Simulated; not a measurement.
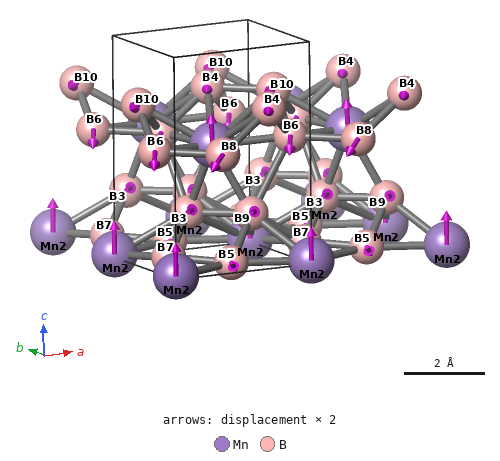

A relaxation of a crystal of MnB4 (a generated structure, set up in P1) (coarse preliminary run). The starting structure is drawn; purple arrows show the displacements (the part carried along by the change of the cell is left out), magnified 2 times.

A ball-and-stick model of the cell of the calculation, repeated 2 × 2 × 1 with one cell outlined, seen slightly off an axis.

The calculation used an electronic-structure code, DFT PBE, scalar-relativistic, plane waves, PAW. (plane-wave cutoff 420 eV; k-point mesh 4 × 4 × 4; occupations gaussian; smearing width 0.1 eV; no spin polarisation; cell and atoms relaxed; force threshold 0.04 eV/Å; at most 70 steps)

**What happened in the run?**

After 7 accepted moves (9 points after the start) the energy has fallen by 238 meV per atom. Largest force component: 2.4 eV/Å at the start, 0.003 eV/Å at the end. The pressure goes from 0.09 to −0.03 GPa. The SCF was repeated twice at an unchanged geometry on a basis and grid sized afresh for the cell, which shifted the energy by 0.5 meV per atom at most. A Mn atom moves most relative to the cell: 0.43 Å along +c. By element the largest moves are Mn 0.43 Å, B 0.33 Å. The drawn cell changes as follows: a 3.828 → 3.797 Å (−0.8 %), b 3.830 → 3.797 Å (−0.9 %), c 5.620 → 5.180 Å (−7.8 %), α 88.6° → 90.0°, β 88.1° → 90.0°, γ 86.3° → 89.7°; the volume changes by −9.1 %. Some distances before and after: B–Mn 3.291 → 2.358 Å, B–Mn 3.161 → 2.358 Å, B–Mn 3.089 → 2.358 Å, B–Mn 2.618 → 2.172 Å. Bond angles that change, for instance: Mn–B–Mn 136.6° → 115.3°, Mn–B–Mn 136.1° → 115.3°, Mn–B–B 87.8° → 67.4°. The space group (tolerance 0.01 Å) goes from P1 (No. 1) to Cmce (No. 64). The run took 3.6 min on 1 thread of AMD EPYC (Zen 3) (shared host), peak memory 0.4 GiB.

Limits of the set-up: the k-point mesh is coarse for a cell with partly filled bands; an element that often carries a moment was run without spin polarisation.
